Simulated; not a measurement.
## Molecular dynamics of C2H7Al (part 1 of 5)

System: C2H7Al.
Method: RHF/def2-SVP.

It belongs to a series of runs on one base structure; here: dynamics from the highest image of the converged band. Figures and captions count atoms from 1; the log counts them from 0 in places.

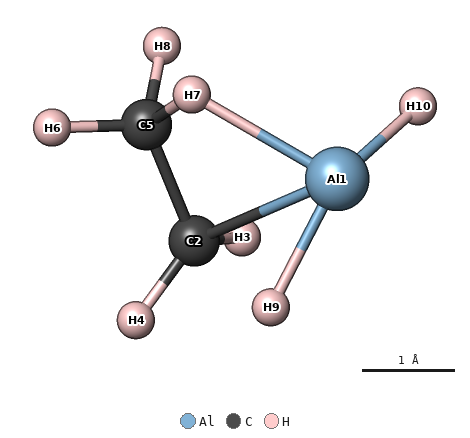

Fig. 1: The input geometry (ball-and-stick view, seen at a tilt; atoms are numbered from 1 in the order of the input). Sticks mark near contacts.

**Input file**
```yaml
crystal:
  periodic: [false, false, false]
  atoms:
    - { symbol: Al, position_ang: [0.961435, 0.486401, -0.253523] }
    - { symbol: C, position_ang: [1.185607, -0.164975, 1.951712] }
    - { symbol: H, position_ang: [0.201021, -0.515737, 2.237476] }
    - { symbol: H, position_ang: [1.989614, -0.780801, 2.331314] }
    - { symbol: C, position_ang: [1.40541, 1.28848, 1.968186] }
    - { symbol: H, position_ang: [2.317431, 1.613839, 2.465493] }
    - { symbol: H, position_ang: [1.653274, 1.746792, 0.890789] }
    - { symbol: H, position_ang: [0.550676, 1.873878, 2.297228] }
    - { symbol: H, position_ang: [1.839652, -0.678354, 0.375001] }
    - { symbol: H, position_ang: [-0.598921, 0.720477, -0.155678] }
basis:
  gaussian: { orbitals: def2-SVP }
hamiltonian:
  xc: hf
md:
  timestep: 0.5
  n_steps: 200
  ensemble: nve
  temperature: 300.0
  initial_velocities: maxwell_boltzmann
  seed: 11638
```

Hardware: 1 thread of Arm Neoverse V1, 24 GiB of memory available, shared host.

Launch command:
```bash
dft run input.yaml --threads 1 --pin off --max-ram 2048MiB --backend cpu --events-out ev --progress --plain --runs-dir out
```

**What the program printed**
```
Engine: dft, aarch64-unknown-linux-gnu
Functional definition: HF
  exchange = exact_x
  correlation = 0
893 factors; integrals over basis functions are off by at most 3.6e-4 eV
mean field evaluation 1: about -8744.2476 eV, gradient 2.7e1 eV
mean field evaluation 2: about -8744.2494 eV, gradient 2.7e1 eV
mean field evaluation 4: about -8746.7857 eV, gradient 3.2e0 eV
mean field evaluation 8: about -8746.8453 eV, gradient 8.6e-4 eV
mean field -8746.84527551 eV, -321.4406350504 hartree, gradient 1.2e-5 eV, S^2 0.000000; 0 other end points of the search recorded, 0 dependent functions left out
the calculation of the forces begins
reference -8746.84527551 eV, -321.4406350504 hartree; 16, 16 occupied and 65, 65 virtual orbitals, 893 factors
md step     0: t =     0.00 fs  T =   300.0 K  F+E_penalty+E_count = -8746.84527551 eV  E_kin = 0.310224 eV  conserved = -8746.53505152 eV  (30 SCF iters)
these checks for a lower state are left out or cut short: starts, cluster_reference, orbital_swaps, neighbouring_geometries, increment
893 factors; integrals over basis functions are off by at most 3.7e-4 eV
mean field evaluation 16: about -8746.8366 eV, gradient 2.0e-5 eV
mean field -8746.83660034 eV, -321.4403162436 hartree, gradient 2.0e-5 eV, S^2 0.000000; 0 other end points of the search recorded, 0 dependent functions left out
the calculation of the forces begins
reference -8746.83660034 eV, -321.4403162436 hartree; 16, 16 occupied and 65, 65 virtual orbitals, 893 factors
md step     1: t =     0.50 fs  T =   291.7 K  F+E_penalty+E_count = -8746.83660034 eV  E_kin = 0.301639 eV  conserved = -8746.53496117 eV  (25 SCF iters)
[... from here on the SCF iterations and repeated set-up lines of each step are left out, up to the last step ...]
md step     2: t =     1.00 fs  T =   269.3 K  F+E_penalty+E_count = -8746.81306551 eV  E_kin = 0.278470 eV  conserved = -8746.53459574 eV  (25 SCF iters)
md step     3: t =     1.50 fs  T =   238.4 K  F+E_penalty+E_count = -8746.78056176 eV  E_kin = 0.246507 eV  conserved = -8746.53405524 eV  (25 SCF iters)
md step     4: t =     2.00 fs  T =   207.0 K  F+E_penalty+E_count = -8746.74761939 eV  E_kin = 0.214098 eV  conserved = -8746.53352147 eV  (25 SCF iters)
md step     5: t =     2.50 fs  T =   183.2 K  F+E_penalty+E_count = -8746.72259897 eV  E_kin = 0.189422 eV  conserved = -8746.53317685 eV  (26 SCF iters)
md step     6: t =     3.00 fs  T =   171.9 K  F+E_penalty+E_count = -8746.71091742 eV  E_kin = 0.177809 eV  conserved = -8746.53310846 eV  (25 SCF iters)
md step     7: t =     3.50 fs  T =   174.5 K  F+E_penalty+E_count = -8746.71371883 eV  E_kin = 0.180450 eV  conserved = -8746.53326932 eV  (26 SCF iters)
md step     8: t =     4.00 fs  T =   188.6 K  F+E_penalty+E_count = -8746.72856058 eV  E_kin = 0.195036 eV  conserved = -8746.53352493 eV  (26 SCF iters)
md step     9: t =     4.50 fs  T =   210.5 K  F+E_penalty+E_count = -8746.75145503 eV  E_kin = 0.217717 eV  conserved = -8746.53373811 eV  (25 SCF iters)
md step    10: t =     5.00 fs  T =   237.1 K  F+E_penalty+E_count = -8746.77900319 eV  E_kin = 0.245173 eV  conserved = -8746.53383050 eV  (25 SCF iters)
md step    11: t =     5.50 fs  T =   266.8 K  F+E_penalty+E_count = -8746.80966970 eV  E_kin = 0.275875 eV  conserved = -8746.53379422 eV  (25 SCF iters)
md step    12: t =     6.00 fs  T =   300.1 K  F+E_penalty+E_count = -8746.84397447 eV  E_kin = 0.310304 eV  conserved = -8746.53367016 eV  (25 SCF iters)
md step    13: t =     6.50 fs  T =   338.8 K  F+E_penalty+E_count = -8746.88389734 eV  E_kin = 0.350380 eV  conserved = -8746.53351778 eV  (25 SCF iters)
md step    14: t =     7.00 fs  T =   385.4 K  F+E_penalty+E_count = -8746.93194023 eV  E_kin = 0.398544 eV  conserved = -8746.53339642 eV  (25 SCF iters)
md step    15: t =     7.50 fs  T =   441.8 K  F+E_penalty+E_count = -8746.99018816 eV  E_kin = 0.456838 eV  conserved = -8746.53335056 eV  (25 SCF iters)
md step    16: t =     8.00 fs  T =   508.8 K  F+E_penalty+E_count = -8747.05959567 eV  E_kin = 0.526192 eV  conserved = -8746.53340408 eV  (25 SCF iters)
md step    17: t =     8.50 fs  T =   586.1 K  F+E_penalty+E_count = -8747.13961874 eV  E_kin = 0.606064 eV  conserved = -8746.53355443 eV  (25 SCF iters)
md step    18: t =     9.00 fs  T =   671.6 K  F+E_penalty+E_count = -8747.22827136 eV  E_kin = 0.694500 eV  conserved = -8746.53377137 eV  (25 SCF iters)
md step    19: t =     9.50 fs  T =   762.6 K  F+E_penalty+E_count = -8747.32262817 eV  E_kin = 0.788629 eV  conserved = -8746.53399937 eV  (25 SCF iters)
md step    20: t =    10.00 fs  T =   856.4 K  F+E_penalty+E_count = -8747.41971397 eV  E_kin = 0.885544 eV  conserved = -8746.53416954 eV  (24 SCF iters)
md step    21: t =    10.50 fs  T =   950.9 K  F+E_penalty+E_count = -8747.51757343 eV  E_kin = 0.983349 eV  conserved = -8746.53422407 eV  (24 SCF iters)
md step    22: t =    11.00 fs  T =  1046.3 K  F+E_penalty+E_count = -8747.61613161 eV  E_kin = 1.081984 eV  conserved = -8746.53414773 eV  (24 SCF iters)
md step    23: t =    11.50 fs  T =  1144.4 K  F+E_penalty+E_count = -8747.71735537 eV  E_kin = 1.183361 eV  conserved = -8746.53399485 eV  (30 SCF iters)
md step    24: t =    12.00 fs  T =  1247.9 K  F+E_penalty+E_count = -8747.82435789 eV  E_kin = 1.290477 eV  conserved = -8746.53388123 eV  (24 SCF iters)
md step    25: t =    12.50 fs  T =  1359.3 K  F+E_penalty+E_count = -8747.93959423 eV  E_kin = 1.405662 eV  conserved = -8746.53393272 eV  (23 SCF iters)
md step    26: t =    13.00 fs  T =  1478.3 K  F+E_penalty+E_count = -8748.06294233 eV  E_kin = 1.528731 eV  conserved = -8746.53421154 eV  (24 SCF iters)
md step    27: t =    13.50 fs  T =  1601.5 K  F+E_penalty+E_count = -8748.19076128 eV  E_kin = 1.656089 eV  conserved = -8746.53467252 eV  (24 SCF iters)
md step    28: t =    14.00 fs  T =  1722.7 K  F+E_penalty+E_count = -8748.31656400 eV  E_kin = 1.781379 eV  conserved = -8746.53518525 eV  (24 SCF iters)
md step    29: t =    14.50 fs  T =  1834.9 K  F+E_penalty+E_count = -8748.43298544 eV  E_kin = 1.897382 eV  conserved = -8746.53560349 eV  (23 SCF iters)
md step    30: t =    15.00 fs  T =  1932.3 K  F+E_penalty+E_count = -8748.53402150 eV  E_kin = 1.998190 eV  conserved = -8746.53583137 eV  (23 SCF iters)
md step    31: t =    15.50 fs  T =  2012.1 K  F+E_penalty+E_count = -8748.61654064 eV  E_kin = 2.080692 eV  conserved = -8746.53584871 eV  (23 SCF iters)
md step    32: t =    16.00 fs  T =  2074.3 K  F+E_penalty+E_count = -8748.68064454 eV  E_kin = 2.144946 eV  conserved = -8746.53569815 eV  (23 SCF iters)
md step    33: t =    16.50 fs  T =  2121.3 K  F+E_penalty+E_count = -8748.72904084 eV  E_kin = 2.193586 eV  conserved = -8746.53545487 eV  (23 SCF iters)
md step    34: t =    17.00 fs  T =  2157.2 K  F+E_penalty+E_count = -8748.76587812 eV  E_kin = 2.230680 eV  conserved = -8746.53519837 eV  (23 SCF iters)
md step    35: t =    17.50 fs  T =  2186.0 K  F+E_penalty+E_count = -8748.79548605 eV  E_kin = 2.260492 eV  conserved = -8746.53499441 eV  (23 SCF iters)
md step    36: t =    18.00 fs  T =  2211.1 K  F+E_penalty+E_count = -8748.82132398 eV  E_kin = 2.286438 eV  conserved = -8746.53488621 eV  (23 SCF iters)
md step    37: t =    18.50 fs  T =  2234.3 K  F+E_penalty+E_count = -8748.84530144 eV  E_kin = 2.310413 eV  conserved = -8746.53488881 eV  (22 SCF iters)
md step    38: t =    19.00 fs  T =  2255.7 K  F+E_penalty+E_count = -8748.86755598 eV  E_kin = 2.332567 eV  conserved = -8746.53498858 eV  (22 SCF iters)
md step    39: t =    19.50 fs  T =  2274.1 K  F+E_penalty+E_count = -8748.88671258 eV  E_kin = 2.351569 eV  conserved = -8746.53514344 eV  (22 SCF iters)
md step    40: t =    20.00 fs  T =  2287.3 K  F+E_penalty+E_count = -8748.90058966 eV  E_kin = 2.365297 eV  conserved = -8746.53529304 eV  (22 SCF iters)
md step    41: t =    20.50 fs  T =  2293.6 K  F+E_penalty+E_count = -8748.90717241 eV  E_kin = 2.371792 eV  conserved = -8746.53538060 eV  (22 SCF iters)
md step    42: t =    21.00 fs  T =  2292.0 K  F+E_penalty+E_count = -8748.90548665 eV  E_kin = 2.370099 eV  conserved = -8746.53538812 eV  (22 SCF iters)
md step    43: t =    21.50 fs  T =  2282.7 K  F+E_penalty+E_count = -8748.89585861 eV  E_kin = 2.360497 eV  conserved = -8746.53536200 eV  (22 SCF iters)
md step    44: t =    22.00 fs  T =  2266.6 K  F+E_penalty+E_count = -8748.87919769 eV  E_kin = 2.343795 eV  conserved = -8746.53540317 eV  (22 SCF iters)
md step    45: t =    22.50 fs  T =  2243.5 K  F+E_penalty+E_count = -8748.85550757 eV  E_kin = 2.319908 eV  conserved = -8746.53559965 eV  (22 SCF iters)
md step    46: t =    23.00 fs  T =  2211.3 K  F+E_penalty+E_count = -8748.82263967 eV  E_kin = 2.286707 eV  conserved = -8746.53593249 eV  (22 SCF iters)
md step    47: t =    23.50 fs  T =  2166.6 K  F+E_penalty+E_count = -8748.77664850 eV  E_kin = 2.240421 eV  conserved = -8746.53622767 eV  (22 SCF iters)
md step    48: t =    24.00 fs  T =  2106.3 K  F+E_penalty+E_count = -8748.71435470 eV  E_kin = 2.178123 eV  conserved = -8746.53623209 eV  (22 SCF iters)
md step    49: t =    24.50 fs  T =  2031.9 K  F+E_penalty+E_count = -8748.63694464 eV  E_kin = 2.101145 eV  conserved = -8746.53579945 eV  (22 SCF iters)
md step    50: t =    25.00 fs  T =  1950.4 K  F+E_penalty+E_count = -8748.55188700 eV  E_kin = 2.016824 eV  conserved = -8746.53506328 eV  (29 SCF iters)
md step    51: t =    25.50 fs  T =  1872.6 K  F+E_penalty+E_count = -8748.47078540 eV  E_kin = 1.936378 eV  conserved = -8746.53440771 eV  (22 SCF iters)
md step    52: t =    26.00 fs  T =  1807.9 K  F+E_penalty+E_count = -8748.40373829 eV  E_kin = 1.869551 eV  conserved = -8746.53418697 eV  (22 SCF iters)
md step    53: t =    26.50 fs  T =  1759.8 K  F+E_penalty+E_count = -8748.35422821 eV  E_kin = 1.819792 eV  conserved = -8746.53443654 eV  (22 SCF iters)
md step    54: t =    27.00 fs  T =  1724.9 K  F+E_penalty+E_count = -8748.31857858 eV  E_kin = 1.783698 eV  conserved = -8746.53488015 eV  (22 SCF iters)
md step    55: t =    27.50 fs  T =  1696.9 K  F+E_penalty+E_count = -8748.28991775 eV  E_kin = 1.754718 eV  conserved = -8746.53519953 eV  (22 SCF iters)
md step    56: t =    28.00 fs  T =  1670.7 K  F+E_penalty+E_count = -8748.26291174 eV  E_kin = 1.727654 eV  conserved = -8746.53525784 eV  (22 SCF iters)
md step    57: t =    28.50 fs  T =  1644.8 K  F+E_penalty+E_count = -8748.23600004 eV  E_kin = 1.700889 eV  conserved = -8746.53511126 eV  (22 SCF iters)
md step    58: t =    29.00 fs  T =  1620.7 K  F+E_penalty+E_count = -8748.21080084 eV  E_kin = 1.675912 eV  conserved = -8746.53488835 eV  (23 SCF iters)
md step    59: t =    29.50 fs  T =  1601.1 K  F+E_penalty+E_count = -8748.19031369 eV  E_kin = 1.655631 eV  conserved = -8746.53468302 eV  (23 SCF iters)
md step    60: t =    30.00 fs  T =  1588.9 K  F+E_penalty+E_count = -8748.17751885 eV  E_kin = 1.643005 eV  conserved = -8746.53451382 eV  (24 SCF iters)
md step    61: t =    30.50 fs  T =  1586.6 K  F+E_penalty+E_count = -8748.17502545 eV  E_kin = 1.640679 eV  conserved = -8746.53434645 eV  (23 SCF iters)
md step    62: t =    31.00 fs  T =  1596.9 K  F+E_penalty+E_count = -8748.18549144 eV  E_kin = 1.651346 eV  conserved = -8746.53414566 eV  (23 SCF iters)
md step    63: t =    31.50 fs  T =  1622.8 K  F+E_penalty+E_count = -8748.21202134 eV  E_kin = 1.678083 eV  conserved = -8746.53393834 eV  (22 SCF iters)
md step    64: t =    32.00 fs  T =  1667.0 K  F+E_penalty+E_count = -8748.25765038 eV  E_kin = 1.723807 eV  conserved = -8746.53384340 eV  (22 SCF iters)
md step    65: t =    32.50 fs  T =  1730.5 K  F+E_penalty+E_count = -8748.32351376 eV  E_kin = 1.789476 eV  conserved = -8746.53403741 eV  (22 SCF iters)
md step    66: t =    33.00 fs  T =  1810.0 K  F+E_penalty+E_count = -8748.40627993 eV  E_kin = 1.871635 eV  conserved = -8746.53464509 eV  (22 SCF iters)
md step    67: t =    33.50 fs  T =  1896.2 K  F+E_penalty+E_count = -8748.49646776 eV  E_kin = 1.960854 eV  conserved = -8746.53561352 eV  (22 SCF iters)
md step    68: t =    34.00 fs  T =  1975.5 K  F+E_penalty+E_count = -8748.57951780 eV  E_kin = 2.042872 eV  conserved = -8746.53664608 eV  (22 SCF iters)
md step    69: t =    34.50 fs  T =  2033.9 K  F+E_penalty+E_count = -8748.64049727 eV  E_kin = 2.103227 eV  conserved = -8746.53727035 eV  (22 SCF iters)
md step    70: t =    35.00 fs  T =  2063.8 K  F+E_penalty+E_count = -8748.67118274 eV  E_kin = 2.134091 eV  conserved = -8746.53709171 eV  (22 SCF iters)
md step    71: t =    35.50 fs  T =  2068.9 K  F+E_penalty+E_count = -8748.67560282 eV  E_kin = 2.139450 eV  conserved = -8746.53615240 eV  (22 SCF iters)
md step    72: t =    36.00 fs  T =  2063.4 K  F+E_penalty+E_count = -8748.66885460 eV  E_kin = 2.133760 eV  conserved = -8746.53509444 eV  (22 SCF iters)
md step    73: t =    36.50 fs  T =  2062.3 K  F+E_penalty+E_count = -8748.66732670 eV  E_kin = 2.132579 eV  conserved = -8746.53474776 eV  (22 SCF iters)
md step    74: t =    37.00 fs  T =  2070.6 K  F+E_penalty+E_count = -8748.67656084 eV  E_kin = 2.141184 eV  conserved = -8746.53537652 eV  (22 SCF iters)
md step    75: t =    37.50 fs  T =  2080.0 K  F+E_penalty+E_count = -8748.68732419 eV  E_kin = 2.150875 eV  conserved = -8746.53644922 eV  (22 SCF iters)
md step    76: t =    38.00 fs  T =  2075.2 K  F+E_penalty+E_count = -8748.68310981 eV  E_kin = 2.145896 eV  conserved = -8746.53721333 eV  (22 SCF iters)
md step    77: t =    38.50 fs  T =  2044.3 K  F+E_penalty+E_count = -8748.65123813 eV  E_kin = 2.113925 eV  conserved = -8746.53731302 eV  (29 SCF iters)
md step    78: t =    39.00 fs  T =  1984.2 K  F+E_penalty+E_count = -8748.58867168 eV  E_kin = 2.051814 eV  conserved = -8746.53685813 eV  (22 SCF iters)
md step    79: t =    39.50 fs  T =  1900.1 K  F+E_penalty+E_count = -8748.50099968 eV  E_kin = 1.964858 eV  conserved = -8746.53614131 eV  (22 SCF iters)
md step    80: t =    40.00 fs  T =  1801.6 K  F+E_penalty+E_count = -8748.39834822 eV  E_kin = 1.862952 eV  conserved = -8746.53539604 eV  (22 SCF iters)
md step    81: t =    40.50 fs  T =  1699.2 K  F+E_penalty+E_count = -8748.29182251 eV  E_kin = 1.757096 eV  conserved = -8746.53472631 eV  (22 SCF iters)
md step    82: t =    41.00 fs  T =  1602.9 K  F+E_penalty+E_count = -8748.19172254 eV  E_kin = 1.657571 eV  conserved = -8746.53415122 eV  (23 SCF iters)
md step    83: t =    41.50 fs  T =  1521.5 K  F+E_penalty+E_count = -8748.10702403 eV  E_kin = 1.573346 eV  conserved = -8746.53367790 eV  (23 SCF iters)
md step    84: t =    42.00 fs  T =  1461.9 K  F+E_penalty+E_count = -8748.04508060 eV  E_kin = 1.511726 eV  conserved = -8746.53335470 eV  (22 SCF iters)
md step    85: t =    42.50 fs  T =  1428.8 K  F+E_penalty+E_count = -8748.01078966 eV  E_kin = 1.477517 eV  conserved = -8746.53327297 eV  (23 SCF iters)
md step    86: t =    43.00 fs  T =  1423.2 K  F+E_penalty+E_count = -8748.00521158 eV  E_kin = 1.471696 eV  conserved = -8746.53351548 eV  (23 SCF iters)
md step    87: t =    43.50 fs  T =  1441.2 K  F+E_penalty+E_count = -8748.02441438 eV  E_kin = 1.490334 eV  conserved = -8746.53408038 eV  (23 SCF iters)
md step    88: t =    44.00 fs  T =  1474.6 K  F+E_penalty+E_count = -8748.05967185 eV  E_kin = 1.524847 eV  conserved = -8746.53482501 eV  (22 SCF iters)
md step    89: t =    44.50 fs  T =  1512.8 K  F+E_penalty+E_count = -8748.09980900 eV  E_kin = 1.564339 eV  conserved = -8746.53546953 eV  (23 SCF iters)
md step    90: t =    45.00 fs  T =  1547.1 K  F+E_penalty+E_count = -8748.13555687 eV  E_kin = 1.599874 eV  conserved = -8746.53568268 eV  (24 SCF iters)
md step    91: t =    45.50 fs  T =  1575.5 K  F+E_penalty+E_count = -8748.16450243 eV  E_kin = 1.629244 eV  conserved = -8746.53525864 eV  (24 SCF iters)
md step    92: t =    46.00 fs  T =  1604.9 K  F+E_penalty+E_count = -8748.19388560 eV  E_kin = 1.659549 eV  conserved = -8746.53433710 eV  (24 SCF iters)
md step    93: t =    46.50 fs  T =  1648.5 K  F+E_penalty+E_count = -8748.23812355 eV  E_kin = 1.704658 eV  conserved = -8746.53346555 eV  (24 SCF iters)
md step    94: t =    47.00 fs  T =  1718.7 K  F+E_penalty+E_count = -8748.31050816 eV  E_kin = 1.777226 eV  conserved = -8746.53328179 eV  (24 SCF iters)
md step    95: t =    47.50 fs  T =  1817.9 K  F+E_penalty+E_count = -8748.41384490 eV  E_kin = 1.879851 eV  conserved = -8746.53399411 eV  (22 SCF iters)
md step    96: t =    48.00 fs  T =  1936.2 K  F+E_penalty+E_count = -8748.53737070 eV  E_kin = 2.002160 eV  conserved = -8746.53521063 eV  (22 SCF iters)
md step    97: t =    48.50 fs  T =  2055.9 K  F+E_penalty+E_count = -8748.66231428 eV  E_kin = 2.125995 eV  conserved = -8746.53631910 eV  (22 SCF iters)
md step    98: t =    49.00 fs  T =  2160.3 K  F+E_penalty+E_count = -8748.77090085 eV  E_kin = 2.233959 eV  conserved = -8746.53694157 eV  (22 SCF iters)
md step    99: t =    49.50 fs  T =  2239.0 K  F+E_penalty+E_count = -8748.85230691 eV  E_kin = 2.315269 eV  conserved = -8746.53703814 eV  (23 SCF iters)
md step   100: t =    50.00 fs  T =  2289.0 K  F+E_penalty+E_count = -8748.90372519 eV  E_kin = 2.366980 eV  conserved = -8746.53674485 eV  (23 SCF iters)
md step   101: t =    50.50 fs  T =  2313.5 K  F+E_penalty+E_count = -8748.92860776 eV  E_kin = 2.392396 eV  conserved = -8746.53621220 eV  (22 SCF iters)
md step   102: t =    51.00 fs  T =  2319.8 K  F+E_penalty+E_count = -8748.93443404 eV  E_kin = 2.398877 eV  conserved = -8746.53555661 eV  (22 SCF iters)
md step   103: t =    51.50 fs  T =  2317.0 K  F+E_penalty+E_count = -8748.93084871 eV  E_kin = 2.395959 eV  conserved = -8746.53488946 eV  (25 SCF iters)
md step   104: t =    52.00 fs  T =  2314.7 K  F+E_penalty+E_count = -8748.92788796 eV  E_kin = 2.393546 eV  conserved = -8746.53434198 eV  (23 SCF iters)
md step   105: t =    52.50 fs  T =  2320.8 K  F+E_penalty+E_count = -8748.93393967 eV  E_kin = 2.399884 eV  conserved = -8746.53405557 eV  (23 SCF iters)
md step   106: t =    53.00 fs  T =  2339.7 K  F+E_penalty+E_count = -8748.95360628 eV  E_kin = 2.419476 eV  conserved = -8746.53413023 eV  (23 SCF iters)
md step   107: t =    53.50 fs  T =  2370.8 K  F+E_penalty+E_count = -8748.98618545 eV  E_kin = 2.451612 eV  conserved = -8746.53457346 eV  (22 SCF iters)
md step   108: t =    54.00 fs  T =  2408.1 K  F+E_penalty+E_count = -8749.02549571 eV  E_kin = 2.490205 eV  conserved = -8746.53529061 eV  (22 SCF iters)
md step   109: t =    54.50 fs  T =  2441.9 K  F+E_penalty+E_count = -8749.06121928 eV  E_kin = 2.525096 eV  conserved = -8746.53612307 eV  (23 SCF iters)
md step   110: t =    55.00 fs  T =  2460.5 K  F+E_penalty+E_count = -8749.08125197 eV  E_kin = 2.544349 eV  conserved = -8746.53690318 eV  (23 SCF iters)
md step   111: t =    55.50 fs  T =  2453.2 K  F+E_penalty+E_count = -8749.07428673 eV  E_kin = 2.536800 eV  conserved = -8746.53748698 eV  (23 SCF iters)
md step   112: t =    56.00 fs  T =  2412.2 K  F+E_penalty+E_count = -8749.03216697 eV  E_kin = 2.494426 eV  conserved = -8746.53774096 eV  (23 SCF iters)
md step   113: t =    56.50 fs  T =  2335.0 K  F+E_penalty+E_count = -8748.95208391 eV  E_kin = 2.414558 eV  conserved = -8746.53752616 eV  (22 SCF iters)
```

The run behind this (10 atoms in its input) took 3.6 min of wall time on one thread of Arm Neoverse V1. The machine was shared, so the time is rough. The program was a development build.
